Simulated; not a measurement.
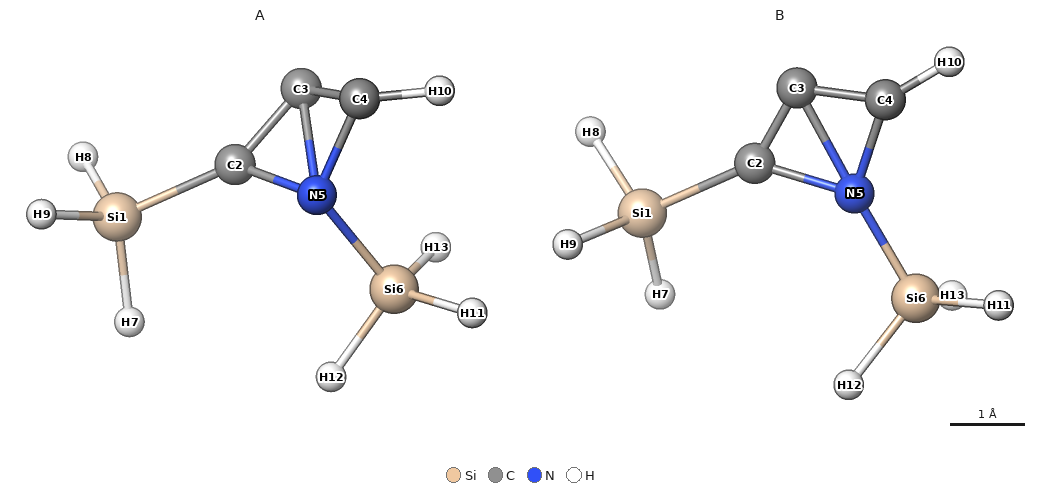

Two geometries of C3H7NSi2, drawn at one scale. One is the start of a relaxation, the other its converged end. A ball-and-stick model, seen from a free direction.

Level of theory: RKS PBE0/def2-SVP. (no spin polarisation; force threshold 0.02 eV/Å; at most 50 steps)

**Which of the two is the end point?**

Structure A is the relaxed one. The run was meant to prepare an end point of a later path (hydrogen shift) calculation, from a guessed geometry; whether the relaxed structure still is that end point isn't judged here. The largest move after the best rigid fit is that of H7, 0.68 Å. Largest moves by element: H 0.68 Å, C 0.60 Å, N 0.48 Å, Si 0.15 Å. Among the contacts that change: N5–Si6 1.674 → 1.819 Å, C2–C3 1.236 → 1.371 Å, C3–C4 1.283 → 1.402 Å, C4–H10 1.035 → 1.096 Å. Bond angles that change, for instance: C3–N5–Si6 173.2° → 118.1°, N5–C4–H10 139.8° → 119.8°, C2–N5–Si6 132.4° → 113.8°. Over 20 accepted moves (21 points after the start) the energy falls by 208.6 kJ/mol. Largest force component: 9.1 eV/Å at the start, 0.014 eV/Å at the end. The line search rejected the trial step at point 9 of the run, counted from 0.

The PBE0/def2-SVP relaxation behind this (13 atoms in its input) took 1.7 min (wall time) on 2 threads of Arm Neoverse V1. The command was `dft run input.yaml --threads 2 --pin off --max-ram 3072MiB --backend cpu --events-out ev --progress --plain --runs-dir out`. The host was shared with other jobs. The program was a development build.
